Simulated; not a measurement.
# Work function of Rh(100) under B

RPBE in the unnamed code; the work function is that of the covered face.

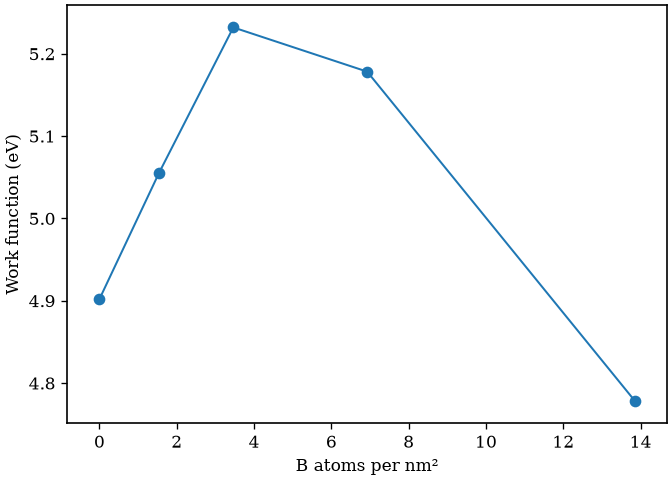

The clean face has 4.90 eV. With B the work function rises to 5.23 eV at 3.5 per nm², and then falls again to 4.78 eV. B was placed at bridge sites in every run. Whether layers this dense form on the real surface, or with other sites, isn't tested.

```
B per nm²  work function (eV)
     0.00                4.90
     1.54                5.06
     3.46                5.23
     6.93                5.18
    13.85                4.78
```

Unless a measurement is named, the values are calculated.

Measured cost of this study's runs, whether or not they are used above (unnamed code, RPBE, cutoff 420 eV), all on 4 threads of Arm Neoverse V1, shared host:

| run | formula | atoms | k-mesh | wall time |
| --- | --- | --- | --- | --- |
| relaxation of atoms | Rh | 4 | 11×11×1 | 13 s |
| relaxation of atoms | BRh36 | 37 | 4×4×1 | 30 min |
| relaxation of atoms and DOS | BRh16 | 17 | 6×6×1 | 7.4 min |
| relaxation of atoms and DOS | BRh8 | 18 | 6×6×1 | 7.2 min |
| relaxation of atoms | BRh4 | 5 | 11×11×1 | 61 s |
